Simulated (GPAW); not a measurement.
# Screening of a field by 1T-TaSe2 monolayer, part 2 of 2

Aim: the dipole that a field along the normal induces in 1T-TaSe2 monolayer.

GPAW 26.7.0; GPAW, PAW setups; layer in a repeated cell with vacuum, relaxation of atoms and in-plane cell (the session's first sound run).

So far. Step 8 (Field on): The dipole is now 0.0322 e Å, against -4.6e-4 in the run without a field.

## 9. Field on

Level of this step: GPAW, PAW setups; slab in vacuum (GPAW).

The input, run.py:

```python
import json
import numpy as np
from ase import Atoms
from gpaw import GPAW, PW
from gpaw.external import ConstantElectricField

slab = Atoms(
    ['Se', 'Ta', 'Se'],
    positions=[
        [1.75202, 1.01153, 8.00000],
        [0.00000, -0.00000, 9.65242],
        [-0.00000, 2.02306, 11.30485]],
    cell=[[3.50404, -0.0, 0.0], [-1.75202, 3.03459, 0.0], [0.0, 0.0, 19.3049]],
    pbc=[True, True, False])

slab.calc = GPAW(mode=PW(400), xc='PBE', kpts={'size': (9, 9, 1), 'gamma': True},
                 occupations={'name': 'fermi-dirac', 'width': 0.05}, nbands='160%',
                 convergence={'density': 1e-05}, maxiter=200,
                 poissonsolver={'dipolelayer': 'xy'},
                 external=ConstantElectricField(0.2, [0, 0, 1]),
                 symmetry={'tolerance': 1e-3}, txt='slab.txt')
result = {}
energy = slab.get_potential_energy()
fermi = slab.calc.get_fermi_level()
v = slab.calc.get_electrostatic_potential().mean((0, 1)) - fermi
n = slab.calc.get_pseudo_density().mean((0, 1))
L = slab.cell[2, 2]
z = np.arange(len(v)) * L / len(v)
low, high = slab.positions[:, 2].min(), slab.positions[:, 2].max()
below, above = np.interp([low - 5.8, high + 5.8], z, v)
slopes = [np.interp(x, z, np.gradient(v, z)) for x in (low - 5.8, high + 5.8)]
eps = np.array([[slab.calc.get_eigenvalues(k, s) for k in range(len(slab.calc.get_ibz_k_points()))]
                for s in range(slab.calc.get_number_of_spins())]) - fermi
top, bottom = eps[eps < 0].max(), eps[eps > 0].min()
dipole = slab.get_dipole_moment()[2]
print(f'energy {energy:.4f} eV, Fermi level {fermi:.4f} eV, dipole {dipole:.5f} e A')
print(f'potential 5.8 A off the faces, from the Fermi level: lower {below:.4f} eV, upper {above:.4f} eV')
print(f'slope of the potential there: lower {slopes[0]:.5f}, upper {slopes[1]:.5f} eV/A')
print(f'nearest levels on the mesh: {top:.4f} and {bottom:.4f} eV')
print('magnetic moment', round(slab.get_magnetic_moment(), 3))
result.update(energy=energy, fermi=fermi, dipole=dipole, below=below, above=above, slopes=slopes, edges=[top, bottom],
              z=z.tolist(), v=v.tolist(), n=n.tolist(), positions=slab.positions.tolist(),
              forces=slab.get_forces(apply_constraint=False).tolist(), moments=slab.get_magnetic_moments().tolist())
json.dump(result, open('result.json', 'w'))
```

Started as:

```
OMP_NUM_THREADS=1 OPENBLAS_NUM_THREADS=1 python run.py
```

The program printed:

```text
energy -19.2001 eV, Fermi level -0.6797 eV, dipole 0.06431 e A
potential 5.8 A off the faces, from the Fermi level: lower 5.2825 eV, upper 4.1881 eV
slope of the potential there: lower -0.00002, upper 0.00001 eV/A
nearest levels on the mesh: -0.0917 and 0.0260 eV
magnetic moment 0.0
```

It took 79 s on 1 thread of Arm Neoverse V2, shared host; peak memory 0.25 GiB.

The dipole is now 0.0643 e Å, against -4.6e-4 in the run without a field.

## 10. Field on

Changes to run.py since step 9:

```diff
@@ -19,3 +19,3 @@
                  poissonsolver={'dipolelayer': 'xy'},
-                 external=ConstantElectricField(0.2, [0, 0, 1]),
+                 external=ConstantElectricField(0.3, [0, 0, 1]),
                  symmetry={'tolerance': 1e-3}, txt='slab.txt')
```

The program printed:

```text
energy -19.2081 eV, Fermi level -0.6819 eV, dipole 0.09650 e A
potential 5.8 A off the faces, from the Fermi level: lower 5.5598 eV, upper 3.9176 eV
slope of the potential there: lower -0.00003, upper 0.00001 eV/A
nearest levels on the mesh: -0.0917 and 0.0260 eV
magnetic moment 0.0
```

The job ended after 78 s (1 thread; peak memory 0.25 GiB).

The dipole is now 0.0965 e Å, against -4.6e-4 in the run without a field.

## 11. The series

The members are put on one axis.

This step: induced dipole against applied field (GPAW 26.7.0).

Dipole along the normal against field:

| field (V/Å) | dipole along the normal (e·Å) |
| --- | --- |
| -0.200 | -0.0643 |
| -0.100 | -0.0322 |
| -0.050 | -0.0161 |
| 0.000 | -4.6e-4 |
| 0.050 | 0.0161 |
| 0.100 | 0.0322 |
| 0.200 | 0.0643 |
| 0.300 | 0.0965 |

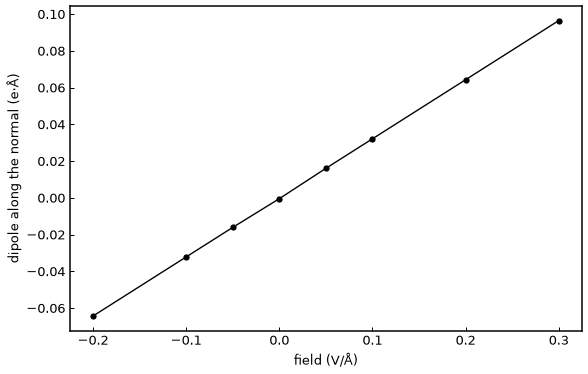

Dipole along the normal, plotted against field.

## 12. A changed run

One more run, with changed settings.

This step: GPAW, PAW setups; slab in vacuum (GPAW 26.7.0).

Changes to run.py since step 10:

```diff
@@ -4,3 +4,2 @@
 from gpaw import GPAW, PW
-from gpaw.external import ConstantElectricField
 
@@ -15,7 +14,6 @@
 
-slab.calc = GPAW(mode=PW(400), xc='PBE', kpts={'size': (9, 9, 1), 'gamma': True},
+slab.calc = GPAW(mode=PW(140), xc='PBE', kpts={'size': (9, 9, 1), 'gamma': True},
                  occupations={'name': 'fermi-dirac', 'width': 0.05}, nbands='160%',
-                 convergence={'density': 1e-05}, maxiter=200,
+                 convergence={'density': 1e-05}, maxiter=75,
                  poissonsolver={'dipolelayer': 'xy'},
-                 external=ConstantElectricField(0.3, [0, 0, 1]),
                  symmetry={'tolerance': 1e-3}, txt='slab.txt')
```

The program printed:

```text
energy -17.6986 eV, Fermi level -0.6758 eV, dipole -0.00046 e A
potential 5.8 A off the faces, from the Fermi level: lower 4.7504 eV, upper 4.7604 eV
slope of the potential there: lower -0.00064, upper 0.00064 eV/A
nearest levels on the mesh: -0.1228 and 0.0267 eV
magnetic moment 0.0
```

Elapsed: 3.9 s, on 1 thread; peak memory 0.13 GiB.

The run finished. A setting was moved off its sound value on purpose, so it serves as a test and not as the result.

The fault put into the input: a cutoff far too low (ecut = 140).

Side by side:

| quantity | this run | sound run | difference |
| --- | --- | --- | --- |
| upper work function (eV) | 4.7604 | 4.7376 | 0.0228 |
| lower work function (eV) | 4.7504 | 4.7276 | 0.0228 |

## 13. Results

```
work function, upper and lower face            : 4.738 and 4.728 eV
dipole along the normal                        : -4.6e-4 e Å
induced dipole per field                       : 0.322 e Å per V/Å
out-of-plane polarisability per area, α/(ε0 A) : 5.47 Å
```

**Reading.** The field induces 0.322 e Å per V/Å, a polarisable thickness α/(ε0 A) of 5.47 Å beside 3.30 Å between the outermost nuclei. A perfect conductor would give the distance between its two image planes; a dielectric of thickness t gives t(1 - 1/ε). The induced dipole is linear in the field over this range. The small printed dipole stands for a step of 7.8 meV from the lower to the upper face, and the probes find 9.9 meV; values this small are near the numerical noise of both. The cell holds an odd number of electrons, so without spin polarisation it must come out metallic and without a moment, whatever its true state. The layer's cell and atoms come from the relaxation; spin-orbit coupling and temperature are left out.

[Logs are printed without paths, hosts, clocks, repeated set-up lines and the standing remarks that a program may print on its own settings, such as how far it seeks lower states.]

[Hosts, paths, dates, database ids (printed as entryN), source tags and the programs' standing remarks are cut or masked in the printed files.]
